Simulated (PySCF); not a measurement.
**Run report: C₄H₅NOSi, core-level calculation**

The run: core-level calculation of C₄H₅NOSi. Method and program: delta-SCF UKS HF, pcX-2 on the ionised atom, pcseg-1 elsewhere, spin-free X2C (PySCF 2.14.0).

The run did not end well.

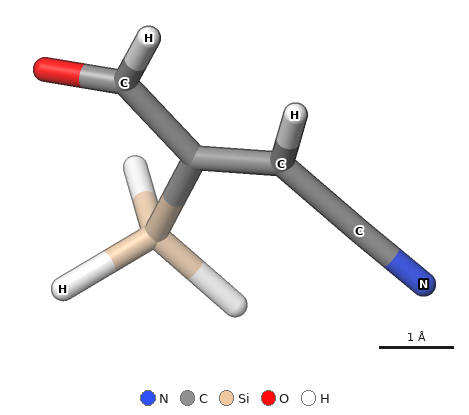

Figure 1. The input geometry (stick view, seen at a tilt). Bond lengths as drawn: C–C 1.35 to 1.48 Å, C–H 1.10 to 1.12 Å, C–N 1.16 Å, C–O 1.20 Å, C–Si 1.90 Å and H–Si 1.49 Å.

### Outcome

| quantity | value |
| --- | --- |
| outcome | not converged |
| hardware | 1 CPU thread, shared host |
| wall time | 4.3 min |
| peak memory | 0.65 GiB |

### Diagnosis

The run did not converge. At least one of its steps failed, so the values that rest on that step are not results. The core-hole state is spin-contaminated. Checks after the run noted: N1s on atom 0: valence filled by overlap, may be an excited ion; N1s on atom 0: not converged or hole moved; C1s on atom 1: valence filled by overlap, may be an excited ion; C1s on atom 1: not converged or hole moved; C1s on atom 2: valence filled by overlap, may be an excited ion; C1s on atom 2: not converged or hole moved.

### The input
```
{"job": {"kind": "xps", "xc": "HF"}, "charge": 0, "multiplicity": 1}
N     -1.862324     2.748583     0.096907
C     -0.905455     2.101493    -0.008954
C      0.290545     1.338603    -0.140252
C      0.365453    -0.007675    -0.057121
Si    -1.060079    -1.225265     0.239015
C      1.711336    -0.606278    -0.215023
O      1.910440    -1.792725    -0.153172
H      1.200819     1.928361    -0.319552
H     -0.782244    -1.990884     1.485502
H     -1.144800    -2.145175    -0.929141
H     -2.318455    -0.442192     0.378198
H      2.546963     0.117967    -0.398152
```

The first line tells a small driver script what to run in PySCF; the rest is the geometry in Å.

Command:
```bash
OMP_NUM_THREADS=1 python <driver script> task.json out
```

### Log
```
ground state, core basis on atom 0 (N), 158 functions
  cycle   1  E = -572.96975873  |g| = 9.08e-01
  cycle   2  E = -573.06103766  |g| = 8.37e-01
  cycle   3  E = -573.20372800  |g| = 9.57e-02
  cycle   4  E = -573.20765347  |g| = 3.95e-02
  cycle   5  E = -573.20819968  |g| = 1.74e-02
  cycle   6  E = -573.20830027  |g| = 6.75e-03
  cycle   7  E = -573.20833302  |g| = 2.56e-03
  cycle   8  E = -573.20833795  |g| = 8.50e-04
  cycle   9  E = -573.20833859  |g| = 3.06e-04
  E(ground) = -573.20833859 Eh
hole in N 1s of atom 0
  cycle   1  E = -557.59598606  |g| = 1.82e+00
[... 740 cycles left out ...]
  cycle   9  E = -553.46672959  |g| = 2.59e-03
  cycle  10  E = -553.46675862  |g| = 2.58e-03
  cycle  11  E = -553.46675123  |g| = 2.56e-03
  cycle  12  E = -553.46663187  |g| = 2.20e-03
  cycle  13  E = -553.46650808  |g| = 1.79e-03
  cycle  14  E = -553.46647676  |g| = 1.51e-03
  cycle  15  E = -553.46646248  |g| = 1.28e-03
  cycle  16  E = -553.46646232  |g| = 1.10e-03
  cycle  17  E = -553.46647008  |g| = 6.72e-04
  cycle  18  E = -553.46647370  |g| = 4.04e-04
  E(ion) = -553.46647370 Eh   <S^2> = 0.7865   hole on atom = 1.000   binding energy = 537.624 eV
```

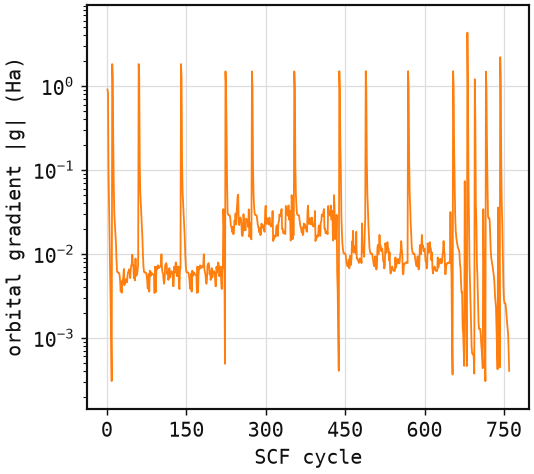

Figure 2. Convergence of the self-consistent field: orbital gradient |g| against the SCF cycle. All cycles printed in the log are drawn one after another.

Hardware used: one thread of Arm Neoverse V1. The machine was shared with other jobs.
